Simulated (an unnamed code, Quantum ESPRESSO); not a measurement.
# 2H-MoSe2 on 2H-MoS2, AA' stacking: the dipole at a withheld member of a series

Method. Quantum ESPRESSO 7.5, PBE, GBRV ultrasoft. Cell and atoms are relaxed without a field with a D3(BJ) correction and then held. Sawtooth field with dipole correction, 17 Å of vacuum in the starting cell, Fermi-Dirac smearing of 0.002 Ry; bands along a path at each field. The series steps the field along the normal.

| field along the normal | dipole (e Å) |
| --- | --- |
| 0 V/Å | 0.006 |
| 0.05 V/Å | 0.033 |
| 0.1 V/Å | 0.060 |
| 0.2 V/Å | 0.113 |
| 0.3 V/Å | 0.167 |

To predict: What is the dipole at 0.4 V/Å?

By hand: The rows at 0.2 V/Å and 0.3 V/Å give a slope of (0.167 − (0.113))/(0.3 − (0.2)) = 0.54, so a straight line gives 0.221 e Å. A parabola through these and the row at 0.1 V/Å gives 0.222 e Å.

**Check.** 0.221 e Å. The line misses by 0.000 and the parabola by +0.001 e Å. Both misses are under 5 % of the step from the nearer row.

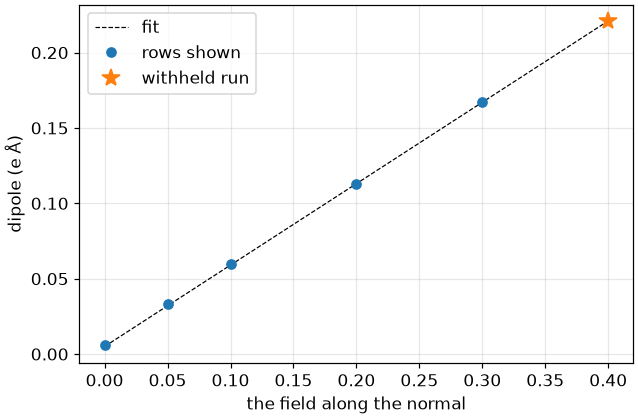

The rows shown, the fit and the withheld run.

**Limits.** Ions are held; semilocal gaps are too small; in strong fields empty levels can belong to the vacuum; one stacking. The layers share one strained lattice. Members without a usable value, or on the other side of zero field or charge, are not listed.

Measured cost of this study's runs, whether or not they are used above (PBE, MoSeS, 6 atoms), all on 4 MPI ranks of Arm Neoverse V1, shared host:

| program | run | k-mesh | cutoff | runs | wall time |
| --- | --- | --- | --- | --- | --- |
| Quantum ESPRESSO's pw.x | SCF | 12×12×1 | 40 Ry | 11 | 2 to 4.5 min each |
| Quantum ESPRESSO's pp.x | post-processing | – | – | 11 | 1.2 to 1.4 s each |
| Quantum ESPRESSO's pw.x | bands at fixed density | – | 40 Ry | 11 | 50 to 56 s each |

Each time is that of one step. Some steps read the files of earlier runs, which need not all be listed here.
